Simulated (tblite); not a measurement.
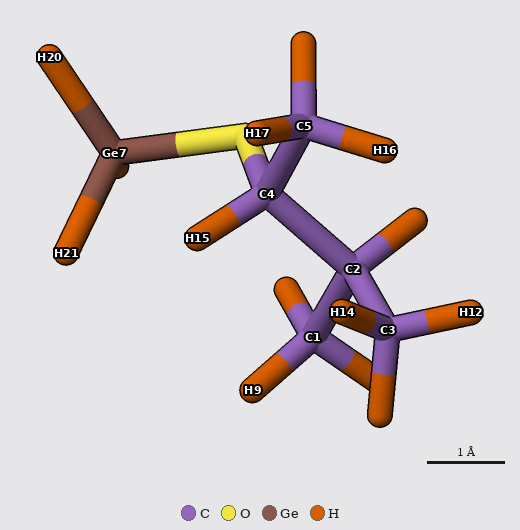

*The starting structure (stick view, seen at a tilt; atoms are numbered from 1 in the order of the input). Sticks mark near contacts.*

Bond lengths as drawn: C–C 1.50 to 1.53 Å, C–H 1.09 to 1.12 Å, C–O 1.38 Å, Ge–H 1.55 to 1.56 Å and Ge–O 1.80 Å.

**Geometry relaxation, with input and output: C5H14GeO (part 1 of 2)**

System: C5H14GeO.
Method: GFN2-xTB geometry optimisation, gas phase (tblite 0.8.0).

It belongs to a series of runs on one base structure; here: constitutional isomer.

### The program's output
```
step      E/eV     max force
  0    -648.52211    2.106
  1    -648.72507    1.254
  2    -648.82528    0.730
  3    -648.88216    0.509
  4    -648.92378    0.441
  5    -648.94361    0.356
  6    -648.95842    0.319
  7    -648.97450    0.334
  8    -648.98806    0.258
  9    -648.99628    0.202
 10    -649.00221    0.177
 11    -649.00813    0.225
 12    -649.01445    0.277
 13    -649.02067    0.217
 14    -649.02563    0.146
 15    -649.02878    0.128
 16    -649.03090    0.115
 17    -649.03267    0.097
 18    -649.03431    0.102
 19    -649.03620    0.117
 20    -649.03834    0.116
 21    -649.04040    0.097
 22    -649.04212    0.082
 23    -649.04356    0.086
 24    -649.04481    0.106
 25    -649.04583    0.096
 26    -649.04663    0.069
 27    -649.04731    0.070
 28    -649.04797    0.076
 29    -649.04856    0.071
 30    -649.04901    0.042
 31    -649.04936    0.040
 32    -649.04975    0.067
 33    -649.05023    0.084
 34    -649.05074    0.063
 35    -649.05118    0.042
 36    -649.05153    0.036
 37    -649.05183    0.058
 38    -649.05210    0.049
 39    -649.05234    0.036
 40    -649.05262    0.038
 41    -649.05307    0.077
 42    -649.05391    0.130
 43    -649.05528    0.159
 44    -649.05688    0.127
 45    -649.05866    0.103
 46    -649.06075    0.119
 47    -649.06356    0.199
 48    -649.06845    0.292
 49    -649.07187    0.340
 50    -649.07821    0.241
 51    -649.08708    0.159
 52    -649.09522    0.190
 53    -649.10014    0.172
 54    -649.10758    0.276
 55    -649.10147    0.464
 56    -649.11956    0.268
 57    -649.12505    0.155
 58    -649.13568    0.148
 59    -649.15440    0.410
 60    -649.16753    0.225
 61    -649.18103    0.205
 62    -649.18868    0.451
 63    -649.19480    0.172
 64    -649.20067    0.156
 65    -649.20878    0.177
 66    -649.21214    0.141
 67    -649.21488    0.095
 68    -649.21705    0.113
 69    -649.21910    0.106
 70    -649.22115    0.079
 71    -649.22243    0.082
 72    -649.22355    0.074
 73    -649.22460    0.060
 74    -649.22556    0.063
 75    -649.22644    0.070
 76    -649.22721    0.051
 77    -649.22781    0.049
 78    -649.22819    0.036
 79    -649.22844    0.029
 80    -649.22864    0.032
 81    -649.22887    0.031
 82    -649.22921    0.041
 83    -649.22961    0.045
 84    -649.22998    0.038
 85    -649.23025    0.033
 86    -649.23047    0.033
 87    -649.23074    0.053
 88    -649.23109    0.059
 89    -649.23145    0.043
 90    -649.23175    0.044
 91    -649.23203    0.047
 92    -649.23231    0.041
 93    -649.23259    0.043
 94    -649.23280    0.030
 95    -649.23295    0.033
 96    -649.23311    0.030
 97    -649.23332    0.031
 98    -649.23353    0.025
 99    -649.23369    0.023
100    -649.23379    0.024
101    -649.23387    0.022
102    -649.23396    0.025
103    -649.23404    0.023
104    -649.23409    0.016
105    -649.23412    0.013
106    -649.23415    0.013
107    -649.23420    0.014
108    -649.23427    0.019
109    -649.23436    0.026
110    -649.23444    0.023
111    -649.23450    0.019
112    -649.23455    0.017
113    -649.23463    0.022
114    -649.23471    0.025
115    -649.23479    0.018
116    -649.23486    0.014
117    -649.23492    0.016
118    -649.23501    0.028
119    -649.23513    0.033
120    -649.23526    0.033
121    -649.23540    0.032
122    -649.23557    0.029
123    -649.23583    0.051
124    -649.23621    0.070
125    -649.23669    0.075
126    -649.23728    0.067
127    -649.23807    0.058
128    -649.23915    0.069
129    -649.24058    0.084
130    -649.24205    0.090
131    -649.24309    0.085
132    -649.24096    0.210
133    -649.24515    0.096
134    -649.24611    0.083
135    -649.24798    0.074
136    -649.25052    0.098
137    -649.25233    0.098
138    -649.25431    0.096
139    -649.25612    0.085
140    -649.25756    0.073
141    -649.25927    0.086
142    -649.26040    0.070
143    -649.26129    0.065
144    -649.26206    0.064
145    -649.26274    0.057
146    -649.26332    0.070
147    -649.26396    0.063
148    -649.26463    0.046
149    -649.26515    0.035
150    -649.26552    0.034
151    -649.26580    0.032
152    -649.26599    0.031
153    -649.26610    0.025
154    -649.26616    0.018
155    -649.26619    0.010
```

### Trajectory as extended XYZ (Å, eV, eV/Å), 10 of the 156 frames kept, from step=0 to step=155
```
21
Properties=species:S:1:pos:R:3:forces:R:3 step=0 energy=-648.52211
C    -0.7415    1.6268   -0.3487   -0.4050   0.8650  -0.5560
C    -0.8832    0.1206   -0.4596    0.9280   0.4620  -0.0020
C    -2.1497   -0.3688    0.1704   -1.6710  -0.1070   0.3130
C     0.3379   -0.5324    0.1977   -0.8860   0.0540   0.5270
C     0.2140   -2.0354    0.1147   -0.2720  -0.8130  -0.8620
O     1.4390   -0.1020   -0.5085    1.8670   0.8310   0.5100
Ge    2.5773    0.8349    0.5299    0.7440   0.5590  -0.4880
H    -1.5674    2.0658   -0.9457    0.4580   0.0580   0.4280
H    -0.8316    1.9818    0.6974    0.1900  -0.2300  -0.6010
H     0.2124    1.9676   -0.8106   -0.6300  -0.1450   0.4790
H    -0.8220   -0.1363   -1.5287   -0.0700  -0.0050   0.2120
H    -2.7519   -0.8961   -0.6050    0.1410   0.3130   0.8330
H    -2.7566    0.4856    0.5758    0.4590  -0.8400  -0.4240
H    -1.9404   -1.0544    1.0097   -0.2980   0.3490  -0.4190
H     0.4104   -0.1997    1.2632   -0.4040  -0.2830  -0.3890
H    -0.7494   -2.2241   -0.4174    0.9840  -0.4930   0.4030
H     0.2015   -2.5081    1.0958    0.0510  -0.0570  -0.1980
H     1.0638   -2.4259   -0.4948   -0.7330   0.1540   0.5320
H     3.0195    2.0958   -0.2767   -0.1420  -0.5990   0.2230
H     3.8203   -0.0282    0.8607   -0.4480   0.2580  -0.0750
H     1.8888    1.3494    1.8208    0.1370  -0.3310  -0.4470
21
Properties=species:S:1:pos:R:3:forces:R:3 step=17 energy=-649.03267
C    -0.7773    1.6667   -0.3716    0.0030  -0.0580  -0.0040
C    -0.8964    0.1452   -0.4790   -0.0290  -0.0080   0.0260
C    -2.2138   -0.3365    0.1584    0.0210   0.0060  -0.0190
C     0.2893   -0.5526    0.2170   -0.0200   0.0100   0.0060
C     0.2359   -2.0839    0.0816    0.0150   0.0340  -0.0060
O     1.5212   -0.0972   -0.3224   -0.0220   0.0210   0.0680
Ge    2.6780    0.8777    0.5483    0.0520   0.0310  -0.0640
H    -1.5921    2.1446   -0.9133    0.0220  -0.0230   0.0370
H    -0.8199    1.9808    0.6727    0.0240  -0.0300  -0.0530
H     0.1625    2.0110   -0.8024   -0.0250  -0.0190   0.0190
H    -0.8685   -0.1244   -1.5404    0.0270  -0.0030   0.0560
H    -2.8247   -0.8839   -0.5546    0.0010   0.0100   0.0120
H    -2.7956    0.5068    0.5234    0.0020  -0.0120  -0.0470
H    -2.0130   -0.9898    1.0044   -0.0610   0.0230  -0.0100
H     0.2282   -0.2850    1.2831    0.0410   0.0190  -0.0030
H    -0.6553   -2.4088   -0.4468    0.0160   0.0090   0.0030
H     0.2644   -2.5653    1.0569   -0.0110   0.0100  -0.0340
H     1.1063   -2.4102   -0.4809   -0.0090   0.0000  -0.0390
H     3.0572    2.0085   -0.3540   -0.0530   0.0080  -0.0480
H     3.8970    0.0621    0.8591   -0.0020  -0.0720   0.0140
H     2.0077    1.3512    1.8010    0.0070   0.0470   0.0840
21
Properties=species:S:1:pos:R:3:forces:R:3 step=34 energy=-649.05074
C    -0.7745    1.6493   -0.3644    0.0080   0.0100   0.0330
C    -0.9025    0.1303   -0.4567   -0.0170   0.0290  -0.0200
C    -2.2454   -0.3297    0.1387    0.0280   0.0010  -0.0120
C     0.2733   -0.5598    0.2622   -0.0180   0.0250  -0.0190
C     0.2497   -2.0836    0.0690   -0.0120   0.0140   0.0130
O     1.5009   -0.0687   -0.2492    0.0060  -0.0150   0.0140
Ge    2.6967    0.8977    0.5602    0.0520   0.0150  -0.0320
H    -1.6025    2.1334   -0.8783    0.0200  -0.0260   0.0000
H    -0.7800    1.9627    0.6785   -0.0090   0.0150   0.0360
H     0.1551    1.9882   -0.8181   -0.0130  -0.0110  -0.0220
H    -0.8434   -0.1512   -1.5120   -0.0010  -0.0020  -0.0140
H    -2.8255   -0.9004   -0.5820    0.0130  -0.0090   0.0190
H    -2.8400    0.5300    0.4389   -0.0050  -0.0280  -0.0150
H    -2.0908   -0.9503    1.0180   -0.0180   0.0090  -0.0030
H     0.1939   -0.3190    1.3329    0.0090   0.0040  -0.0130
H    -0.6473   -2.4002   -0.4536   -0.0080  -0.0170   0.0050
H     0.3045   -2.6041    1.0212    0.0120  -0.0090   0.0100
H     1.1131   -2.3682   -0.5269   -0.0240  -0.0020  -0.0180
H     3.0312    1.9828   -0.4158   -0.0020  -0.0210   0.0120
H     3.8949    0.0361    0.8385    0.0030   0.0020  -0.0030
H     2.1295    1.4416    1.8395   -0.0230   0.0150   0.0300
21
Properties=species:S:1:pos:R:3:forces:R:3 step=52 energy=-649.09522
C    -0.7714    1.6758   -0.2896    0.0160  -0.0700   0.0000
C    -0.8848    0.1612   -0.4604   -0.0630  -0.0360  -0.0120
C    -2.2356   -0.3692    0.0477   -0.0850   0.0430   0.0190
C     0.2559   -0.5598    0.2875   -0.0170  -0.0220   0.0000
C     0.1924   -2.0751    0.0751    0.0160  -0.0780  -0.0230
O     1.5209   -0.1089   -0.1584   -0.0130  -0.0340  -0.0660
Ge    2.7338    0.8910    0.5707    0.0760   0.0590  -0.0490
H    -1.6201    2.1776   -0.7536    0.0670  -0.0340   0.0510
H    -0.7316    1.9409    0.7663   -0.0710  -0.0020   0.0050
H     0.1399    2.0359   -0.7650   -0.0090   0.0140   0.0130
H    -0.7934   -0.0667   -1.5267    0.0670   0.0030   0.0010
H    -2.6013   -1.1841   -0.5808    0.0250   0.1450   0.1200
H    -2.9915    0.4175    0.0482    0.1080  -0.0770  -0.0520
H    -2.1355   -0.7419    1.0679   -0.0860   0.0860  -0.0650
H     0.1389   -0.3382    1.3576   -0.0190   0.0390   0.0270
H    -0.8266   -2.3969   -0.1245    0.1340  -0.0490   0.0850
H     0.5691   -2.6050    0.9503    0.0230   0.0390  -0.1240
H     0.8101   -2.3314   -0.7840   -0.0290   0.0090   0.0430
H     3.0301    1.9060   -0.4952    0.0200  -0.0380   0.0680
H     3.9486    0.0498    0.8717   -0.0920   0.0060  -0.0520
H     2.2432    1.5386    1.8361   -0.0690  -0.0030   0.0100
21
Properties=species:S:1:pos:R:3:forces:R:3 step=69 energy=-649.21910
C    -0.7633    1.6613   -0.1742    0.0170   0.0560  -0.0040
C    -0.8538    0.1667   -0.4709    0.0020   0.0270   0.0430
C    -2.2379   -0.3241   -0.0571    0.0090  -0.0210   0.0010
C     0.2612   -0.5829    0.2799    0.0160   0.0100  -0.0180
C     0.2064   -2.0953    0.0976    0.0480  -0.0010  -0.0250
O     1.5215   -0.1587   -0.2097   -0.0080   0.0460  -0.0150
Ge    2.7002    0.8733    0.5370   -0.0040  -0.0240  -0.0150
H    -1.5917    2.1878   -0.6406   -0.0210   0.0300  -0.0030
H    -0.8030    1.8309    0.9018   -0.0420   0.0120  -0.0120
H     0.1601    2.0921   -0.5525    0.0970  -0.0290  -0.0310
H    -0.7055    0.0021   -1.5441   -0.0090   0.0040   0.0560
H    -2.4087   -1.3508   -0.3669   -0.0470   0.0250  -0.0200
H    -2.9982    0.3087   -0.5121   -0.0060  -0.0840   0.0240
H    -2.3381   -0.2622    1.0249   -0.0590  -0.0170  -0.0070
H     0.1679   -0.3488    1.3529    0.0020  -0.0030  -0.0410
H    -0.7263   -2.5088    0.4615   -0.0280  -0.0200   0.0670
H     1.0341   -2.5454    0.6427   -0.0280  -0.0110  -0.0180
H     0.3212   -2.3321   -0.9561   -0.0070  -0.0270  -0.0360
H     3.0568    1.8796   -0.5124    0.0010  -0.0020   0.0110
H     3.8743    0.0051    0.8762    0.0470   0.0350   0.0370
H     2.1139    1.5184    1.7626    0.0220  -0.0060   0.0060
```

Cost: the GFN2-xTB geometry optimisation behind this (21 atoms in its input) took 1.9 s of wall time on one thread of Arm Neoverse N1, with a peak memory of 0.18 GiB. The host was shared with other jobs, which can slow a run.
